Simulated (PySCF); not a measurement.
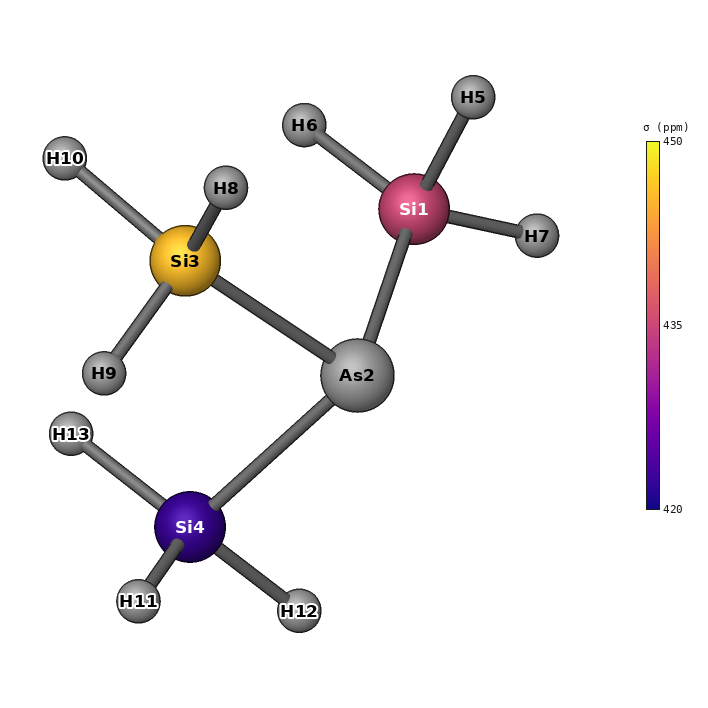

Atoms are coloured by their isotropic NMR shieldings (Si only, the others grey). Geometry: a frame of a GFN2-xTB molecular-dynamics simulation, not a minimum. Method: GIAO PBE0/pcSseg-1 NMR shielding, non-relativistic, gas phase (PySCF 2.14.0).

Give the isotropic NMR shieldings of the Si atoms atom by atom.

```tsv
atom	σ (ppm)
Si1	435.3
Si3	445.9
Si4	422.5
```

The PBE0/pcSseg-1 NMR shielding run behind this (13 atoms in its input) took 69 s of wall time on one thread (processor not recorded).
